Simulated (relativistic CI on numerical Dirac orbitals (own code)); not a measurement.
## Relativistic CI calculation, with input and output: Rh³⁺

Rh³⁺. Computed at this level: Dirac-Coulomb-Breit CI, KLI orbitals optimised for each configuration, model QED (radiative potential, 1s self-energy scaled to tabulated hydrogen-like ionisation energies), valence Slater integrals scaled by 0.7, multiplet model of core-to-valence dipole absorption in a parametric crystal field (relativistic CI on numerical Dirac orbitals, in-house).

## Key numbers

| quantity | value |
| --- | --- |
| outcome | converged |
| hardware | 1 CPU thread, shared host |
| CPU time | 0.79 s |

## Notes

To bear in mind: free-ion energies, so absolute edge positions are off by a few eV from solids.

## Input file
```
atom Rh  Z=45  charge=3  electrons=42
nucleus A=103  rms_radius_fm=4.4945
hamiltonian dirac-coulomb  breit=on  qed=on  c_scale=1
orbitals kli  potential=per-configuration
slater_scale 0.7
correlation none
mixing on
configurations
  [Kr] 4d6
  [Ne] 3s2 3p5 3d10 4s2 4p6 4d7
end
absorption M2,3 T=10 lorentz=1.2 gauss=0.4
crystal_field Td 10Dq=-10450
```

The program writes its results to a structured record and prints no log; tables and figures of this report are taken from that record.

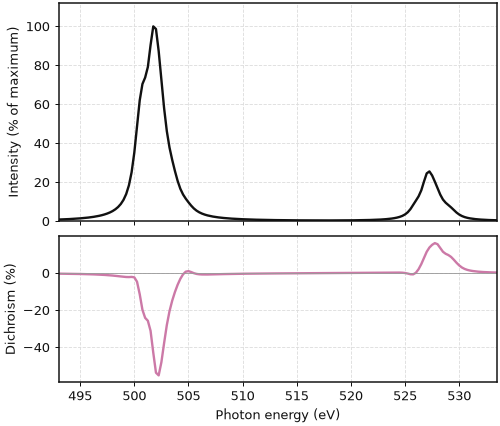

M₂,₃ X-ray absorption of Rh³⁺, [Kr] 4d⁶, in a field of Td symmetry with 10Dq = −10,450 cm⁻¹. Multiplet model: relativistic Dirac–Coulomb–Breit theory, one configuration a step, Slater integrals scaled by 0.7, 10 K, Voigt broadening (Lorentzian 1.2 eV, Gaussian 0.4 eV full widths), computed with a radial Dirac CI code. Dichroism is for the ground state at zero temperature, magnetised by an exchange field of 10 meV on Sz. The main maxima lie at 501.8 eV (100) and 527.2 eV (26), heights in % of the largest; the centroid is at 506.5 eV. The lower edge holds 0.82 of the intensity (branching ratio, edges parted at 516 eV), and the core spin-orbit splitting of the orbitals is 25.3 eV. The ground state has S = 1.95. The circular dichroism (Δm = −1 less Δm = +1) is largest at 502.2 eV, −55 % of the isotropic maximum; its integrals over the lower and upper edge are −0.101 and 0.038 of the sum over the three polarisations. The magnetised ground state has ⟨Lz⟩ = −0.44 and ⟨Sz⟩ = −1.62.

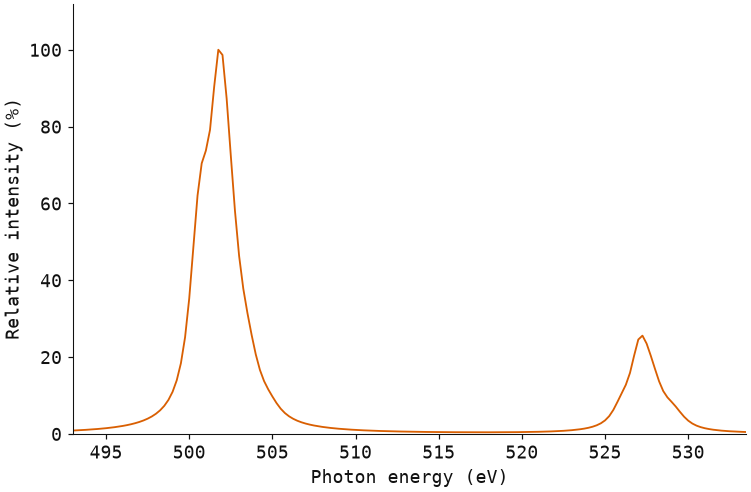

M₂,₃ X-ray absorption of Rh³⁺ (rhodium, Z = 45), [Kr] 4d⁶, in a field of Td symmetry with 10Dq = −10,450 cm⁻¹. The ground state has S = 1.95.
